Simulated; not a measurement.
# Zr2AlN3: from a guess to a relaxed structure

The task: take a trial cell of Zr2AlN3 to zero force and stress.

Computed with an electronic-structure code (DFT PBE, scalar-relativistic, plane waves, PAW, unless a step's input says otherwise).

### 1 Starting point

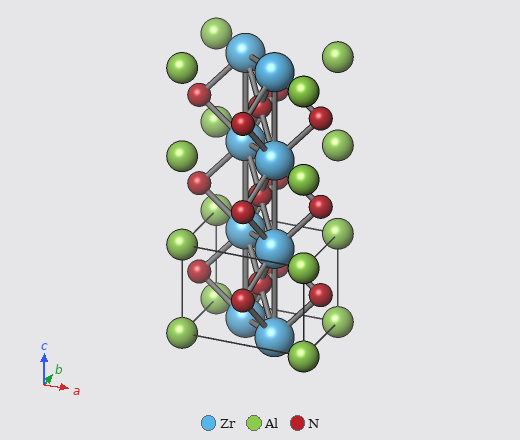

The starting structure, seen slightly off an axis (zirconium blue, aluminium green, nitrogen red). 1×1×3 cells are drawn. Atoms on the faces are drawn again on the opposite ones.

As a file:

```
CELL_PARAMETERS angstrom
5.50395 0.00000 0.00000
-2.75197 4.76656 0.00000
0.00000 0.00000 3.04068
ATOMIC_POSITIONS crystal
Zr 0.33333 0.66667 0.00000
Zr 0.66667 0.33333 0.00000
Al 0.00000 0.00000 0.00000
N 0.50000 0.00000 0.50000
N 0.50000 0.50000 0.50000
N 0.00000 0.50000 0.50000
```

A structure generator made this guess: species swapped into a database cell of YB2Ru3 (P6/mmm, No. 191), with Al on the Y sites, Zr on the B sites and N on the Ru sites. Lengths come from tabulated atomic sizes and are only a guess.

### 2 The guess as it stands, on a coarse mesh

The input, input.yaml:

```yaml
crystal:
  lattice:
    - [5.50394816, 0.0, 0.0]
    - [-2.75197408, 4.76655893, 0.0]
    - [0.0, 0.0, 3.04067687]
  atoms:
    - { symbol: Zr, position: [0.33333333, 0.66666667, 0.0] }
    - { symbol: Zr, position: [0.66666667, 0.33333333, 0.0] }
    - { symbol: Al, position: [0.0, 0.0, 0.0] }
    - { symbol: "N", position: [0.5, 0.0, 0.5] }
    - { symbol: "N", position: [0.5, 0.5, 0.5] }
    - { symbol: "N", position: [0.0, 0.5, 0.5] }
basis:
  ecutwfc: 420
kpoints:
  mp_grid: { grid: [6, 6, 6] }
hamiltonian:
  xc: pbe
scf:
  occupations: { method: gaussian, width: 0.1 }
  lower_state_search: "off"
output:
  forces: true
  stress: true
  eigenvalues: true
```

Command:

```sh
dft run input.yaml --threads 1 --pin off --max-ram 2560MiB --backend cpu --events-out ev --progress --plain --runs-dir out
```

What it wrote (excerpt; [...] marks lines left out):

```text
[...]
SCF converged after 7 iterations
Free energy (F): -10061.900584 eV
[...]
E sigma→0 (E₀):  -10061.896491 eV
Entropy (-TS):   -0.008188 eV (-1.365 meV/atom)
Fermi energy:    11.828568 eV
[...]
--- Forces (eV/Å), atoms counted from 1 ---
  atom   1  Zr     0.00000000    -0.00000000     0.00000000
  atom   2  Zr     0.00000000     0.00000000    -0.00000000
  atom   3  Al     0.00000000     0.00000000     0.00000000
  atom   4  N      0.00000000    -0.00000000     0.00000000
  atom   5  N     -0.00000000     0.00000000     0.00000000
  atom   6  N      0.00000000     0.00000000     0.00000000
[...]
--- Stress (GPa, compression-positive) ---
       12.952451       0.000000       0.000000
        0.000000      12.952451       0.000000
        0.000000       0.000000      -8.625760
  P = ⅓ Tr σ = 5.7597 GPa (57.597 kbar)
--- Band table (eV; the first three rows and the last of 28) ---
  k-point 0: bands = ["-36.4119", "-36.3167", "-14.9514", "-14.9514", "-14.3903", "-14.3903", "-14.0470", "-13.8887", "-2.8184", "-0.5192", "-0.5192", "5.8074", "6.4258", "7.0147", "7.0147", "8.5972", "8.5972", "10.9965", "11.0701", "11.0701", "11.6635", "11.7973", "14.4127", "14.4127", [...]
[...]
```

Wall time 8.4 s (1 thread of Intel Xeon at 2.50GHz (Skylake/Cascade Lake), shared host); peak memory 0.39 GiB.

From the probe: pressure 5.8 GPa, largest force 0.00 eV/Å, gap on this mesh none (metal). A guess like this is first relaxed loosely on the coarse mesh.

(Continued in part 2 of 3.)
